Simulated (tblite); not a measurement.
```xyz
10
charge 0, multiplicity 2
F    -2.2752   -0.0702   -1.5036
C    -1.5618   -0.0450   -0.3818
F    -2.2334    0.7082    0.4998
O    -0.3470    0.5487   -0.6764
C     0.6718    0.2017    0.0916
N     0.6918   -0.6945    1.0362
C     1.9711   -0.6158    1.4294
N     2.7097    0.2302    0.8190
O     1.8385    0.8052   -0.1074
H    -1.4566   -1.0639    0.0283
```

Describe the molecule in this file.

The molecule is C3HF2N2O2. SMILES: `FC(F)Oc1n[c]no1`. Independent rings (smallest set): 1 of 5 members, 1 of them aromatic. Among its groups: ether, C–F bond. This geometry has C1 symmetry. It is an open-shell species. Coordination: 1 C tetrahedral; 2 O bent; 1 C trigonal planar; 2 N bent; 1 C bent.

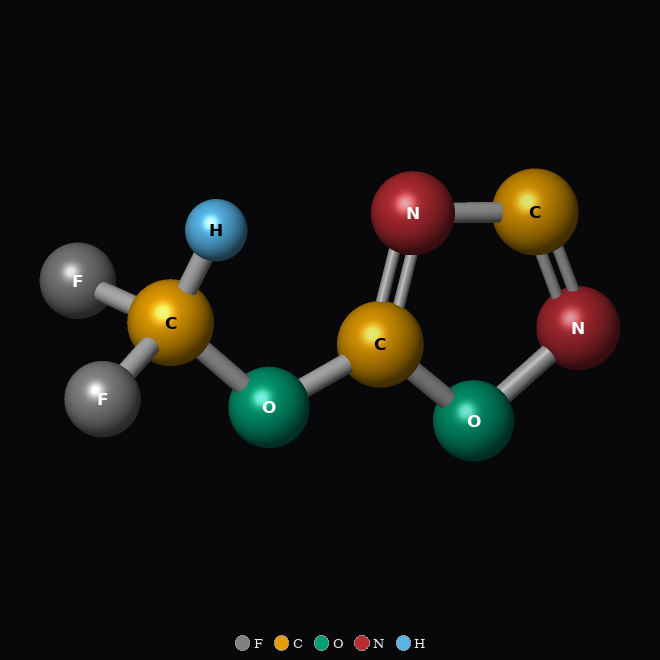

Source: calculation with tblite.

Cost: the GFN2-xTB harmonic vibrations run behind this (10 atoms in its input) took 0.15 s of wall time on one thread of AMD EPYC 9R45, with a peak memory of 0.18 GiB. The host was shared with other jobs.
